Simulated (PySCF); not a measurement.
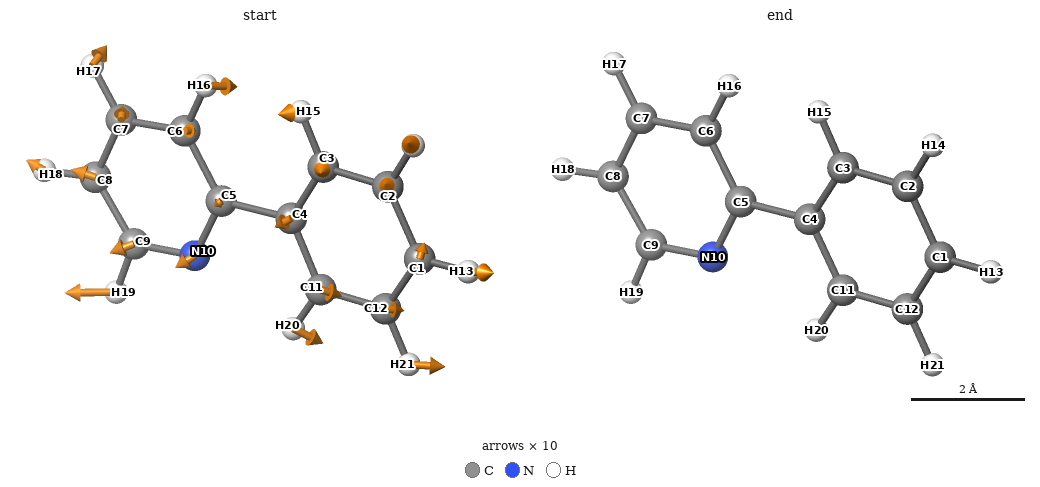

The structure of C$_{11}$H$_{9}$N before (left) and after (right) a relaxation, at one scale. The orange arrows give the displacements, magnified 10 times.

The picture is a ball-and-stick view, seen at a tilt.

The start comes from GFN2-xTB. Its atoms were then displaced at random by about 0.01 Å.

Computed with PBE0-D3(BJ)/def2-SVP geometry optimisation, gas phase in PySCF 2.14.0, density-fitted response routines. 

**What changed between the two?**

The atom that moves furthest after the best rigid fit is H19 (0.093 Å). By element the largest moves are H 0.093 Å, C 0.047 Å, N 0.042 Å. Some distances before and after: C1–H13 1.028 → 1.092 Å, C3–C4 1.356 → 1.402 Å, C4–C11 1.379 → 1.403 Å, C6–C7 1.369 → 1.390 Å. Among the angles between lasting bonds that change: C3–C4–C11 121.5° → 118.3°, C4–C3–H15 123.2° → 120.5°, C5–C4–C11 116.5° → 119.1°. After 7 geometry steps the energy has fallen by 5.97 kcal/mol.

The PBE0-D3(BJ)/def2-SVP geometry optimisation behind this (21 atoms in its input) took 2 min of wall time on 2 threads of Intel Xeon Platinum 8488C, with a peak memory of 1.3 GiB. The host was shared with other jobs, which can slow a run.
